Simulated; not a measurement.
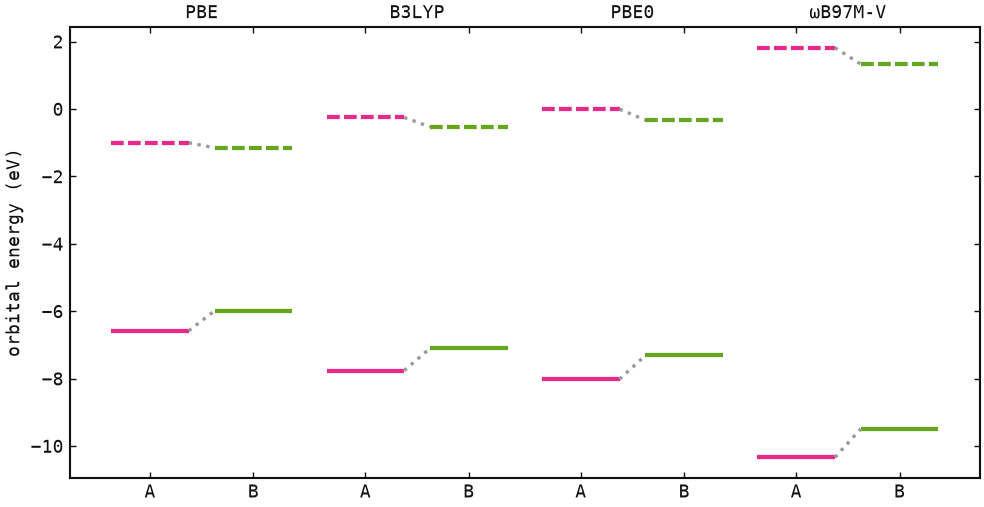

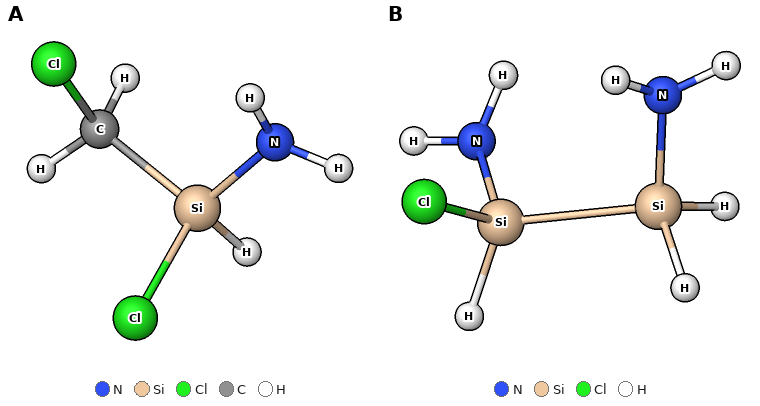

One change: A, CH₅Cl₂NSi (SMILES N[Si@@H](Cl)CCl), becomes B, Si₂N₂H₇Cl (SMILES N[SiH2][Si@H](N)Cl). CH₂Cl (bound through C) on Si is replaced by SiNH₄ (bound through Si). HOMO (solid) and LUMO (dashed) computed in def2-TZVPP at PBE0-D4/def2-TZVP geometries, both minima by their frequencies, gas phase. Empty levels above zero depend strongly on the basis.

Q: What does the change do to HOMO and LUMO?

A: PBE: the HOMO rises by 0.59 eV, the LUMO falls by 0.15 eV, and the separation goes from 5.58 to 4.84 eV. B3LYP: the HOMO rises by 0.66 eV, the LUMO falls by 0.28 eV, and the separation goes from 7.51 to 6.58 eV. PBE0: the HOMO rises by 0.71 eV, the LUMO falls by 0.32 eV, and the separation goes from 8.01 to 6.99 eV. ωB97M-V: the HOMO rises by 0.84 eV, the LUMO falls by 0.49 eV, and the separation goes from 12.16 to 10.83 eV.

Q: Do the functionals agree on the effect?

A: They agree on the direction for both levels; the HOMO shift lies between 0.59 and 0.84 eV and the LUMO shift between −0.49 and −0.15 eV, while the separations themselves differ by up to 6.6 eV between functionals.

Caveats: one conformer of each flexible molecule.
